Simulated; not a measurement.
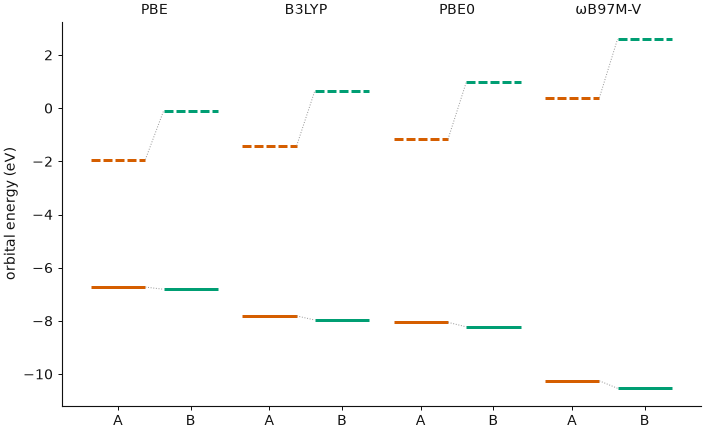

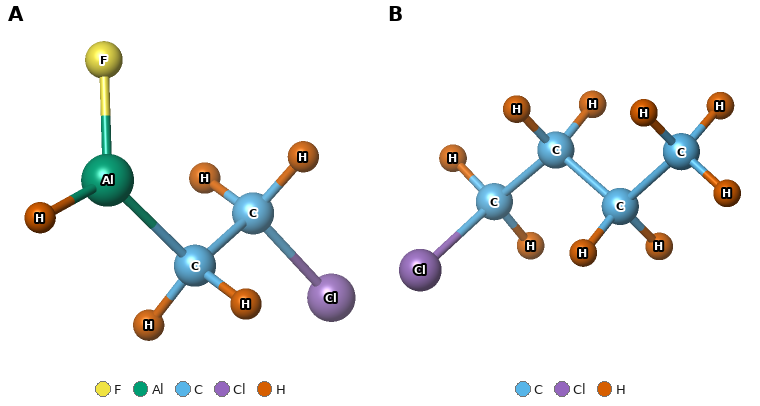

One change: A, C₂H₅AlClF (SMILES [F][AlH][CH2]CCl), becomes B, C₄H₉Cl (SMILES CCCCCl). AlHF (bound through Al) on C is replaced by C₂H₅. HOMO (solid) and LUMO (dashed) computed in def2-TZVPP at PBE0-D4/def2-TZVP geometries, both minima by their frequencies, gas phase. Empty levels above zero depend strongly on the basis.

What does the change do to HOMO and LUMO?

PBE: the HOMO falls by 0.08 eV, the LUMO rises by 1.83 eV, and the separation goes from 4.79 to 6.70 eV. B3LYP: the HOMO falls by 0.15 eV, the LUMO rises by 2.06 eV, and the separation goes from 6.41 to 8.62 eV. PBE0: the HOMO falls by 0.17 eV, the LUMO rises by 2.13 eV, and the separation goes from 6.89 to 9.19 eV. ωB97M-V: the HOMO falls by 0.28 eV, the LUMO rises by 2.21 eV, and the separation goes from 10.65 to 13.13 eV.

Do the functionals agree on the effect?

They agree on the direction for both levels; the HOMO shift lies between −0.28 and −0.08 eV and the LUMO shift between 1.83 and 2.21 eV, while the separations themselves differ by up to 6.4 eV between functionals.

Caveats: one conformer of each flexible molecule.
